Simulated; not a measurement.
**Molecular dynamics, with input and output: SnH4ClF (part 1 of 3)**

SnH4ClF, computed with RKS PBE/def2-SVP.

It belongs to a series of runs on one base structure; here: dynamics from the highest image of the converged band. Figures and captions count atoms from 1; the log counts them from 0 in places.

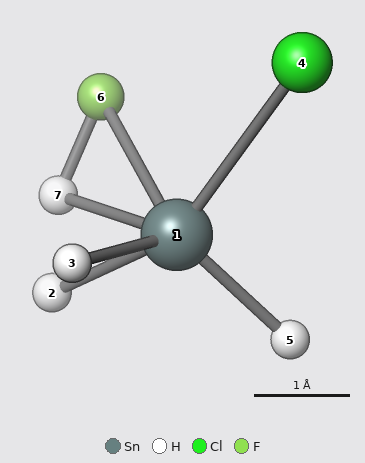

The starting structure (ball-and-stick view, seen at a tilt; atoms are numbered from 1 in the order of the input). Sticks mark near contacts. Bond lengths as drawn: Cl–Sn 2.39 Å, F–H 1.14 Å, F–Sn 2.24 Å and H–Sn 1.72 to 2.13 Å.

Input file:
```yaml
crystal:
  periodic: [false, false, false]
  atoms:
    - { symbol: Sn, position_ang: [0.066013, 0.236028, -0.117518] }
    - { symbol: H, position_ang: [0.694143, -0.307852, 1.714487] }
    - { symbol: H, position_ang: [1.608193, -0.045339, -0.82182] }
    - { symbol: Cl, position_ang: [-0.838794, 1.992373, -1.45708] }
    - { symbol: H, position_ang: [-1.227005, -0.897322, -0.070445] }
    - { symbol: F, position_ang: [0.133459, 1.736981, 1.542578] }
    - { symbol: H, position_ang: [0.491793, 0.719331, 1.915997] }
basis:
  gaussian: { orbitals: def2-SVP }
hamiltonian:
  xc: pbe
md:
  timestep: 0.5
  n_steps: 200
  ensemble: nve
  temperature: 100.0
  initial_velocities: maxwell_boltzmann
  seed: 2426
```

Hardware: 1 thread of Arm Neoverse V2, 24 GiB of memory available, shared host.

Launched with:
```bash
dft run input.yaml --threads 1 --pin off --max-ram 2048MiB --backend cpu --events-out ev --progress --plain --runs-dir out
```

What the program printed:
```
Engine: dft, aarch64-unknown-linux-gnu
Functional definition: PBE
  parameter kappa = 0.804
  parameter beta = 0.06672455060314922
  exchange = pbe_x(kappa = kappa, mu = beta*pi^2/3)
  correlation = pbe_c(beta = beta)
866 factors; their error is unknown
mean field evaluation 1: about -21119.2107 eV, gradient 3.3e1 eV
mean field evaluation 2: about -21108.8599 eV, gradient 8.5e1 eV
mean field evaluation 4: about -21121.2387 eV, gradient 4.6e0 eV
mean field evaluation 8: about -21121.2687 eV, gradient 1.3e-1 eV
mean field evaluation 16: about -21121.2687 eV, gradient 1.1e-5 eV
mean field -21121.26872068 eV, -776.1923089748 hartree, gradient 1.1e-5 eV, S^2 0.000000; 0 other end points of the search recorded, 0 dependent functions left out
the calculation of the forces begins
reference -21121.26875843 eV, -776.1923103622 hartree; 26, 26 occupied and 52, 52 virtual orbitals, 866 factors
md step     0: t =     0.00 fs  T =   100.0 K  F+E_penalty+E_count = -21121.26872068 eV  E_kin = 0.064630 eV  conserved = -21121.20409068 eV  (25 SCF iters)
these checks for a lower state are left out or cut short: starts, cluster_reference, orbital_swaps, neighbouring_geometries, increment
866 factors; their error is unknown
mean field -21121.26806846 eV, -776.1922850062 hartree, gradient 6.8e-6 eV, S^2 0.000000; 0 other end points of the search recorded, 0 dependent functions left out
the calculation of the forces begins
reference -21121.26810621 eV, -776.1922863935 hartree; 26, 26 occupied and 52, 52 virtual orbitals, 866 factors
md step     1: t =     0.50 fs  T =    99.0 K  F+E_penalty+E_count = -21121.26806846 eV  E_kin = 0.063980 eV  conserved = -21121.20408802 eV  (29 SCF iters)
[... from here on the SCF iterations and repeated set-up lines of each step are left out, up to the last step ...]
md step     2: t =     1.00 fs  T =    96.1 K  F+E_penalty+E_count = -21121.26618861 eV  E_kin = 0.062110 eV  conserved = -21121.20407889 eV  (29 SCF iters)
md step     3: t =     1.50 fs  T =    91.5 K  F+E_penalty+E_count = -21121.26322893 eV  E_kin = 0.059165 eV  conserved = -21121.20406415 eV  (29 SCF iters)
md step     4: t =     2.00 fs  T =    85.7 K  F+E_penalty+E_count = -21121.25942497 eV  E_kin = 0.055379 eV  conserved = -21121.20404547 eV  (29 SCF iters)
md step     5: t =     2.50 fs  T =    79.0 K  F+E_penalty+E_count = -21121.25507537 eV  E_kin = 0.051051 eV  conserved = -21121.20402473 eV  (29 SCF iters)
md step     6: t =     3.00 fs  T =    72.0 K  F+E_penalty+E_count = -21121.25051201 eV  E_kin = 0.046507 eV  conserved = -21121.20400471 eV  (29 SCF iters)
md step     7: t =     3.50 fs  T =    65.1 K  F+E_penalty+E_count = -21121.24606357 eV  E_kin = 0.042077 eV  conserved = -21121.20398617 eV  (29 SCF iters)
md step     8: t =     4.00 fs  T =    58.9 K  F+E_penalty+E_count = -21121.24202663 eV  E_kin = 0.038055 eV  conserved = -21121.20397154 eV  (29 SCF iters)
md step     9: t =     4.50 fs  T =    53.6 K  F+E_penalty+E_count = -21121.23863497 eV  E_kin = 0.034673 eV  conserved = -21121.20396209 eV  (29 SCF iters)
md step    10: t =     5.00 fs  T =    49.6 K  F+E_penalty+E_count = -21121.23604007 eV  E_kin = 0.032082 eV  conserved = -21121.20395847 eV  (22 SCF iters)
md step    11: t =     5.50 fs  T =    46.9 K  F+E_penalty+E_count = -21121.23430062 eV  E_kin = 0.030340 eV  conserved = -21121.20396067 eV  (22 SCF iters)
md step    12: t =     6.00 fs  T =    45.5 K  F+E_penalty+E_count = -21121.23338274 eV  E_kin = 0.029415 eV  conserved = -21121.20396805 eV  (29 SCF iters)
md step    13: t =     6.50 fs  T =    45.2 K  F+E_penalty+E_count = -21121.23317007 eV  E_kin = 0.029191 eV  conserved = -21121.20397946 eV  (29 SCF iters)
md step    14: t =     7.00 fs  T =    45.6 K  F+E_penalty+E_count = -21121.23348219 eV  E_kin = 0.029489 eV  conserved = -21121.20399336 eV  (29 SCF iters)
md step    15: t =     7.50 fs  T =    46.6 K  F+E_penalty+E_count = -21121.23409837 eV  E_kin = 0.030091 eV  conserved = -21121.20400760 eV  (29 SCF iters)
md step    16: t =     8.00 fs  T =    47.6 K  F+E_penalty+E_count = -21121.23478666 eV  E_kin = 0.030765 eV  conserved = -21121.20402138 eV  (29 SCF iters)
md step    17: t =     8.50 fs  T =    48.4 K  F+E_penalty+E_count = -21121.23532835 eV  E_kin = 0.031296 eV  conserved = -21121.20403273 eV  (26 SCF iters)
md step    18: t =     9.00 fs  T =    48.7 K  F+E_penalty+E_count = -21121.23554413 eV  E_kin = 0.031504 eV  conserved = -21121.20404043 eV  (29 SCF iters)
md step    19: t =     9.50 fs  T =    48.4 K  F+E_penalty+E_count = -21121.23531303 eV  E_kin = 0.031269 eV  conserved = -21121.20404371 eV  (29 SCF iters)
md step    20: t =    10.00 fs  T =    47.3 K  F+E_penalty+E_count = -21121.23458481 eV  E_kin = 0.030543 eV  conserved = -21121.20404227 eV  (29 SCF iters)
md step    21: t =    10.50 fs  T =    45.4 K  F+E_penalty+E_count = -21121.23338437 eV  E_kin = 0.029348 eV  conserved = -21121.20403637 eV  (29 SCF iters)
md step    22: t =    11.00 fs  T =    43.0 K  F+E_penalty+E_count = -21121.23180793 eV  E_kin = 0.027781 eV  conserved = -21121.20402676 eV  (29 SCF iters)
md step    23: t =    11.50 fs  T =    40.2 K  F+E_penalty+E_count = -21121.23001090 eV  E_kin = 0.025996 eV  conserved = -21121.20401449 eV  (29 SCF iters)
md step    24: t =    12.00 fs  T =    37.4 K  F+E_penalty+E_count = -21121.22818980 eV  E_kin = 0.024189 eV  conserved = -21121.20400118 eV  (29 SCF iters)
md step    25: t =    12.50 fs  T =    34.9 K  F+E_penalty+E_count = -21121.22655831 eV  E_kin = 0.022570 eV  conserved = -21121.20398832 eV  (29 SCF iters)
md step    26: t =    13.00 fs  T =    33.0 K  F+E_penalty+E_count = -21121.22532207 eV  E_kin = 0.021344 eV  conserved = -21121.20397759 eV  (29 SCF iters)
md step    27: t =    13.50 fs  T =    32.0 K  F+E_penalty+E_count = -21121.22465294 eV  E_kin = 0.020683 eV  conserved = -21121.20397026 eV  (29 SCF iters)
md step    28: t =    14.00 fs  T =    32.0 K  F+E_penalty+E_count = -21121.22466729 eV  E_kin = 0.020700 eV  conserved = -21121.20396736 eV  (29 SCF iters)
md step    29: t =    14.50 fs  T =    33.2 K  F+E_penalty+E_count = -21121.22540988 eV  E_kin = 0.021440 eV  conserved = -21121.20396952 eV  (29 SCF iters)
md step    30: t =    15.00 fs  T =    35.4 K  F+E_penalty+E_count = -21121.22684542 eV  E_kin = 0.022869 eV  conserved = -21121.20397664 eV  (29 SCF iters)
md step    31: t =    15.50 fs  T =    38.5 K  F+E_penalty+E_count = -21121.22886014 eV  E_kin = 0.024872 eV  conserved = -21121.20398800 eV  (29 SCF iters)
md step    32: t =    16.00 fs  T =    42.2 K  F+E_penalty+E_count = -21121.23127281 eV  E_kin = 0.027270 eV  conserved = -21121.20400231 eV  (29 SCF iters)
md step    33: t =    16.50 fs  T =    46.2 K  F+E_penalty+E_count = -21121.23385516 eV  E_kin = 0.029837 eV  conserved = -21121.20401799 eV  (29 SCF iters)
md step    34: t =    17.00 fs  T =    50.0 K  F+E_penalty+E_count = -21121.23635862 eV  E_kin = 0.032326 eV  conserved = -21121.20403301 eV  (29 SCF iters)
md step    35: t =    17.50 fs  T =    53.4 K  F+E_penalty+E_count = -21121.23854539 eV  E_kin = 0.034500 eV  conserved = -21121.20404547 eV  (25 SCF iters)
md step    36: t =    18.00 fs  T =    56.0 K  F+E_penalty+E_count = -21121.24021878 eV  E_kin = 0.036165 eV  conserved = -21121.20405360 eV  (29 SCF iters)
md step    37: t =    18.50 fs  T =    57.5 K  F+E_penalty+E_count = -21121.24124950 eV  E_kin = 0.037193 eV  conserved = -21121.20405646 eV  (29 SCF iters)
md step    38: t =    19.00 fs  T =    58.1 K  F+E_penalty+E_count = -21121.24159265 eV  E_kin = 0.037539 eV  conserved = -21121.20405354 eV  (29 SCF iters)
md step    39: t =    19.50 fs  T =    57.6 K  F+E_penalty+E_count = -21121.24129483 eV  E_kin = 0.037250 eV  conserved = -21121.20404528 eV  (29 SCF iters)
md step    40: t =    20.00 fs  T =    56.4 K  F+E_penalty+E_count = -21121.24048832 eV  E_kin = 0.036456 eV  conserved = -21121.20403253 eV  (29 SCF iters)
md step    41: t =    20.50 fs  T =    54.7 K  F+E_penalty+E_count = -21121.23937529 eV  E_kin = 0.035358 eV  conserved = -21121.20401694 eV  (29 SCF iters)
md step    42: t =    21.00 fs  T =    52.9 K  F+E_penalty+E_count = -21121.23820253 eV  E_kin = 0.034202 eV  conserved = -21121.20400040 eV  (29 SCF iters)
md step    43: t =    21.50 fs  T =    51.4 K  F+E_penalty+E_count = -21121.23723175 eV  E_kin = 0.033247 eV  conserved = -21121.20398491 eV  (29 SCF iters)
md step    44: t =    22.00 fs  T =    50.7 K  F+E_penalty+E_count = -21121.23670862 eV  E_kin = 0.032736 eV  conserved = -21121.20397219 eV  (21 SCF iters)
md step    45: t =    22.50 fs  T =    50.9 K  F+E_penalty+E_count = -21121.23683508 eV  E_kin = 0.032871 eV  conserved = -21121.20396361 eV  (21 SCF iters)
md step    46: t =    23.00 fs  T =    52.3 K  F+E_penalty+E_count = -21121.23774739 eV  E_kin = 0.033787 eV  conserved = -21121.20396007 eV  (21 SCF iters)
md step    47: t =    23.50 fs  T =    55.0 K  F+E_penalty+E_count = -21121.23950206 eV  E_kin = 0.035540 eV  conserved = -21121.20396191 eV  (29 SCF iters)
md step    48: t =    24.00 fs  T =    59.0 K  F+E_penalty+E_count = -21121.24207020 eV  E_kin = 0.038101 eV  conserved = -21121.20396898 eV  (29 SCF iters)
md step    49: t =    24.50 fs  T =    64.0 K  F+E_penalty+E_count = -21121.24533988 eV  E_kin = 0.041359 eV  conserved = -21121.20398048 eV  (28 SCF iters)
md step    50: t =    25.00 fs  T =    69.8 K  F+E_penalty+E_count = -21121.24912660 eV  E_kin = 0.045131 eV  conserved = -21121.20399590 eV  (29 SCF iters)
md step    51: t =    25.50 fs  T =    76.1 K  F+E_penalty+E_count = -21121.25318755 eV  E_kin = 0.049174 eV  conserved = -21121.20401379 eV  (29 SCF iters)
md step    52: t =    26.00 fs  T =    82.3 K  F+E_penalty+E_count = -21121.25724294 eV  E_kin = 0.053210 eV  conserved = -21121.20403272 eV  (29 SCF iters)
md step    53: t =    26.50 fs  T =    88.1 K  F+E_penalty+E_count = -21121.26099998 eV  E_kin = 0.056949 eV  conserved = -21121.20405098 eV  (29 SCF iters)
md step    54: t =    27.00 fs  T =    93.0 K  F+E_penalty+E_count = -21121.26418066 eV  E_kin = 0.060114 eV  conserved = -21121.20406669 eV  (26 SCF iters)
md step    55: t =    27.50 fs  T =    96.7 K  F+E_penalty+E_count = -21121.26655243 eV  E_kin = 0.062475 eV  conserved = -21121.20407780 eV  (29 SCF iters)
md step    56: t =    28.00 fs  T =    98.8 K  F+E_penalty+E_count = -21121.26796071 eV  E_kin = 0.063878 eV  conserved = -21121.20408225 eV  (29 SCF iters)
md step    57: t =    28.50 fs  T =    99.5 K  F+E_penalty+E_count = -21121.26836061 eV  E_kin = 0.064282 eV  conserved = -21121.20407825 eV  (29 SCF iters)
md step    58: t =    29.00 fs  T =    98.7 K  F+E_penalty+E_count = -21121.26784293 eV  E_kin = 0.063778 eV  conserved = -21121.20406486 eV  (29 SCF iters)
md step    59: t =    29.50 fs  T =    96.9 K  F+E_penalty+E_count = -21121.26664636 eV  E_kin = 0.062604 eV  conserved = -21121.20404255 eV  (29 SCF iters)
md step    60: t =    30.00 fs  T =    94.6 K  F+E_penalty+E_count = -21121.26514634 eV  E_kin = 0.061132 eV  conserved = -21121.20401387 eV  (29 SCF iters)
md step    61: t =    30.50 fs  T =    92.6 K  F+E_penalty+E_count = -21121.26381240 eV  E_kin = 0.059829 eV  conserved = -21121.20398380 eV  (29 SCF iters)
md step    62: t =    31.00 fs  T =    91.6 K  F+E_penalty+E_count = -21121.26313113 eV  E_kin = 0.059173 eV  conserved = -21121.20395827 eV  (29 SCF iters)
md step    63: t =    31.50 fs  T =    92.2 K  F+E_penalty+E_count = -21121.26350848 eV  E_kin = 0.059565 eV  conserved = -21121.20394391 eV  (29 SCF iters)
md step    64: t =    32.00 fs  T =    94.7 K  F+E_penalty+E_count = -21121.26517103 eV  E_kin = 0.061226 eV  conserved = -21121.20394522 eV  (29 SCF iters)
md step    65: t =    32.50 fs  T =    99.2 K  F+E_penalty+E_count = -21121.26809985 eV  E_kin = 0.064137 eV  conserved = -21121.20396266 eV  (29 SCF iters)
md step    66: t =    33.00 fs  T =   105.3 K  F+E_penalty+E_count = -21121.27202273 eV  E_kin = 0.068030 eV  conserved = -21121.20399264 eV  (29 SCF iters)
md step    67: t =    33.50 fs  T =   112.1 K  F+E_penalty+E_count = -21121.27647157 eV  E_kin = 0.072443 eV  conserved = -21121.20402817 eV  (29 SCF iters)
md step    68: t =    34.00 fs  T =   118.9 K  F+E_penalty+E_count = -21121.28089104 eV  E_kin = 0.076830 eV  conserved = -21121.20406102 eV  (29 SCF iters)
md step    69: t =    34.50 fs  T =   124.8 K  F+E_penalty+E_count = -21121.28476681 eV  E_kin = 0.080683 eV  conserved = -21121.20408394 eV  (29 SCF iters)
md step    70: t =    35.00 fs  T =   129.4 K  F+E_penalty+E_count = -21121.28773893 eV  E_kin = 0.083647 eV  conserved = -21121.20409233 eV  (29 SCF iters)
md step    71: t =    35.50 fs  T =   132.4 K  F+E_penalty+E_count = -21121.28967508 eV  E_kin = 0.085590 eV  conserved = -21121.20408481 eV  (29 SCF iters)
md step    72: t =    36.00 fs  T =   134.0 K  F+E_penalty+E_count = -21121.29069406 eV  E_kin = 0.086631 eV  conserved = -21121.20406317 eV  (26 SCF iters)
md step    73: t =    36.50 fs  T =   134.8 K  F+E_penalty+E_count = -21121.29114134 eV  E_kin = 0.087111 eV  conserved = -21121.20403078 eV  (29 SCF iters)
md step    74: t =    37.00 fs  T =   135.4 K  F+E_penalty+E_count = -21121.29153111 eV  E_kin = 0.087538 eV  conserved = -21121.20399297 eV  (29 SCF iters)
md step    75: t =    37.50 fs  T =   136.9 K  F+E_penalty+E_count = -21121.29246391 eV  E_kin = 0.088508 eV  conserved = -21121.20395548 eV  (29 SCF iters)
md step    76: t =    38.00 fs  T =   140.2 K  F+E_penalty+E_count = -21121.29453512 eV  E_kin = 0.090611 eV  conserved = -21121.20392414 eV  (29 SCF iters)
md step    77: t =    38.50 fs  T =   146.0 K  F+E_penalty+E_count = -21121.29824222 eV  E_kin = 0.094338 eV  conserved = -21121.20390417 eV  (29 SCF iters)
md step    78: t =    39.00 fs  T =   154.7 K  F+E_penalty+E_count = -21121.30390031 eV  E_kin = 0.100000 eV  conserved = -21121.20390030 eV  (29 SCF iters)
md step    79: t =    39.50 fs  T =   166.6 K  F+E_penalty+E_count = -21121.31157112 eV  E_kin = 0.107655 eV  conserved = -21121.20391567 eV  (29 SCF iters)
md step    80: t =    40.00 fs  T =   181.1 K  F+E_penalty+E_count = -21121.32101718 eV  E_kin = 0.117066 eV  conserved = -21121.20395132 eV  (29 SCF iters)
md step    81: t =    40.50 fs  T =   197.6 K  F+E_penalty+E_count = -21121.33169219 eV  E_kin = 0.127687 eV  conserved = -21121.20400496 eV  (29 SCF iters)
md step    82: t =    41.00 fs  T =   214.6 K  F+E_penalty+E_count = -21121.34278547 eV  E_kin = 0.138716 eV  conserved = -21121.20406967 eV  (28 SCF iters)
md step    83: t =    41.50 fs  T =   230.9 K  F+E_penalty+E_count = -21121.35333912 eV  E_kin = 0.149206 eV  conserved = -21121.20413294 eV  (28 SCF iters)
md step    84: t =    42.00 fs  T =   244.9 K  F+E_penalty+E_count = -21121.36244807 eV  E_kin = 0.158271 eV  conserved = -21121.20417750 eV  (28 SCF iters)
md step    85: t =    42.50 fs  T =   255.8 K  F+E_penalty+E_count = -21121.36952544 eV  E_kin = 0.165340 eV  conserved = -21121.20418555 eV  (28 SCF iters)
md step    86: t =    43.00 fs  T =   263.7 K  F+E_penalty+E_count = -21121.37456316 eV  E_kin = 0.170416 eV  conserved = -21121.20414730 eV  (28 SCF iters)
md step    87: t =    43.50 fs  T =   269.5 K  F+E_penalty+E_count = -21121.37825995 eV  E_kin = 0.174190 eV  conserved = -21121.20407021 eV  (28 SCF iters)
md step    88: t =    44.00 fs  T =   275.3 K  F+E_penalty+E_count = -21121.38187898 eV  E_kin = 0.177895 eV  conserved = -21121.20398362 eV  (28 SCF iters)
md step    89: t =    44.50 fs  T =   282.9 K  F+E_penalty+E_count = -21121.38678829 eV  E_kin = 0.182860 eV  conserved = -21121.20392849 eV  (28 SCF iters)
md step    90: t =    45.00 fs  T =   293.8 K  F+E_penalty+E_count = -21121.39384057 eV  E_kin = 0.189905 eV  conserved = -21121.20393567 eV  (28 SCF iters)
md step    91: t =    45.50 fs  T =   307.8 K  F+E_penalty+E_count = -21121.40291713 eV  E_kin = 0.198911 eV  conserved = -21121.20400586 eV  (25 SCF iters)
md step    92: t =    46.00 fs  T =   323.1 K  F+E_penalty+E_count = -21121.41292735 eV  E_kin = 0.208820 eV  conserved = -21121.20410762 eV  (29 SCF iters)
md step    93: t =    46.50 fs  T =   337.4 K  F+E_penalty+E_count = -21121.42228748 eV  E_kin = 0.218092 eV  conserved = -21121.20419577 eV  (29 SCF iters)
md step    94: t =    47.00 fs  T =   348.7 K  F+E_penalty+E_count = -21121.42960825 eV  E_kin = 0.225372 eV  conserved = -21121.20423587 eV  (29 SCF iters)
md step    95: t =    47.50 fs  T =   355.9 K  F+E_penalty+E_count = -21121.43423284 eV  E_kin = 0.230016 eV  conserved = -21121.20421710 eV  (29 SCF iters)
md step    96: t =    48.00 fs  T =   359.4 K  F+E_penalty+E_count = -21121.43641995 eV  E_kin = 0.232269 eV  conserved = -21121.20415078 eV  (29 SCF iters)
md step    97: t =    48.50 fs  T =   360.7 K  F+E_penalty+E_count = -21121.43718231 eV  E_kin = 0.233122 eV  conserved = -21121.20406060 eV  (29 SCF iters)
md step    98: t =    49.00 fs  T =   362.0 K  F+E_penalty+E_count = -21121.43792193 eV  E_kin = 0.233949 eV  conserved = -21121.20397298 eV  (29 SCF iters)
md step    99: t =    49.50 fs  T =   365.3 K  F+E_penalty+E_count = -21121.44001271 eV  E_kin = 0.236102 eV  conserved = -21121.20391070 eV  (29 SCF iters)
md step   100: t =    50.00 fs  T =   372.2 K  F+E_penalty+E_count = -21121.44443216 eV  E_kin = 0.240542 eV  conserved = -21121.20389054 eV  (29 SCF iters)
md step   101: t =    50.50 fs  T =   383.1 K  F+E_penalty+E_count = -21121.45149159 eV  E_kin = 0.247570 eV  conserved = -21121.20392167 eV  (29 SCF iters)
md step   102: t =    51.00 fs  T =   397.2 K  F+E_penalty+E_count = -21121.46069545 eV  E_kin = 0.256692 eV  conserved = -21121.20400345 eV  (28 SCF iters)
md step   103: t =    51.50 fs  T =   412.6 K  F+E_penalty+E_count = -21121.47076855 eV  E_kin = 0.266647 eV  conserved = -21121.20412137 eV  (28 SCF iters)
md step   104: t =    52.00 fs  T =   426.5 K  F+E_penalty+E_count = -21121.47990757 eV  E_kin = 0.275664 eV  conserved = -21121.20424391 eV  (27 SCF iters)
md step   105: t =    52.50 fs  T =   436.3 K  F+E_penalty+E_count = -21121.48629735 eV  E_kin = 0.281973 eV  conserved = -21121.20432398 eV  (27 SCF iters)
md step   106: t =    53.00 fs  T =   440.2 K  F+E_penalty+E_count = -21121.48884160 eV  E_kin = 0.284527 eV  conserved = -21121.20431420 eV  (27 SCF iters)
```

Cost: the PBE/def2-SVP dynamics run behind this (7 atoms in its input) took 5.6 min of wall time on one thread of Arm Neoverse V2. The machine was shared with other jobs. The program was a development build.
